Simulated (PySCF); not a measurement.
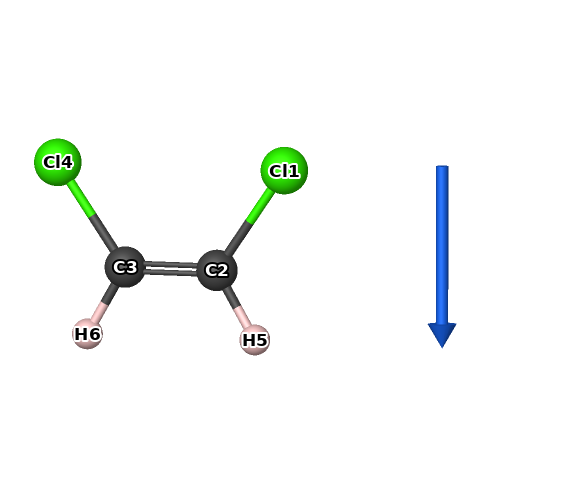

The arrow beside the molecule shows the direction of the dipole moment, from the negative to the positive end (its length means nothing). The computed structure is the end point of a PBE0-D3(BJ)/def2-TZVP optimisation. No frequency run is at hand to confirm it as a minimum. Level of theory: WP04/pcSseg-2 in chloroform (IEF-PCM) (PySCF 2.14.0).

### Estimate the dipole moment.

2.32 D; it points from the side of Cl1, Cl4 to the side of H5, H6 (the outermost atoms at the two ends).

The WP04/pcSseg-2 NMR shielding run behind this (6 atoms in its input) needed 8.9 s of wall time on one thread of Arm Neoverse V1, with a peak memory of 0.95 GiB. The host was shared with other jobs.
